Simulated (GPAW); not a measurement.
# CsI: crystal density minus free atoms

CsI, cubic, space group Fm3̄m (No. 225), a = 7.855 Å. The map shows the electron density less that of free, spherical, neutral atoms set at the same places, in a plane through a Cs atom and its nearest I neighbour. It comes from a PBE density from GPAW (a 450 eV cutoff and 4 × 4 × 4 k-points). The geometry is the one relaxed with PBE. Orange marks more electrons than in the free atoms, purple fewer; grey discs hide the 0.65 Å about each nucleus in or near the plane.

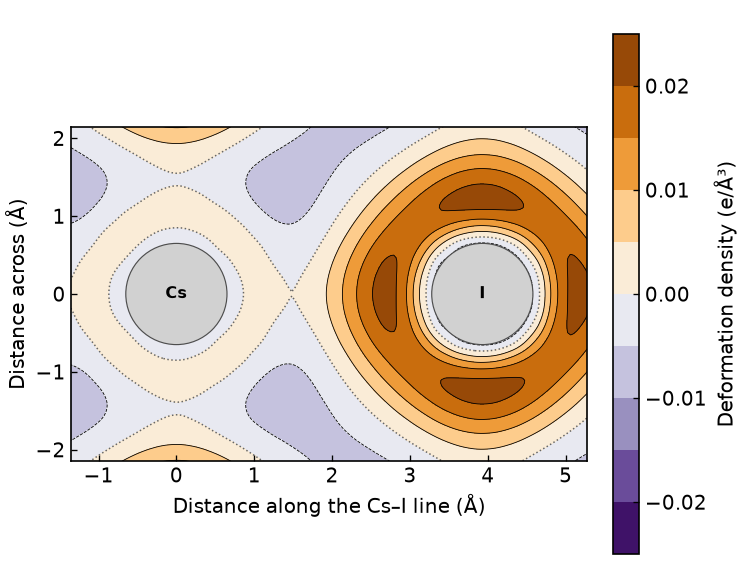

Cs and I are 3.93 Å apart. Along the line between them the deformation density peaks 1.23 Å from I, at 0.023 e/Å³; halfway it is 0.006 e/Å³. Hardly any density gathers halfway, as is usual where the bonding is mostly ionic. Counted over the region closer to an atom than to any other, the charges are I −0.26 e and Cs +0.26 e (positive where electrons were lost). Charges counted in this way are much smaller than oxidation numbers. In the whole cell, more than half an ångström from the nuclei, the deformation density runs from −0.012 to 0.023 e/Å³. This is not the usual form of CsI, which has the space group Pm3̄m.

Values given without a source come from calculations.

Cost of the run (GPAW, SCF and density, PBE, CsI, 2 atoms, k-mesh 4×4×4, cutoff 450 eV): 5.5 s of wall time on 4 MPI ranks of Arm Neoverse V1, shared host.
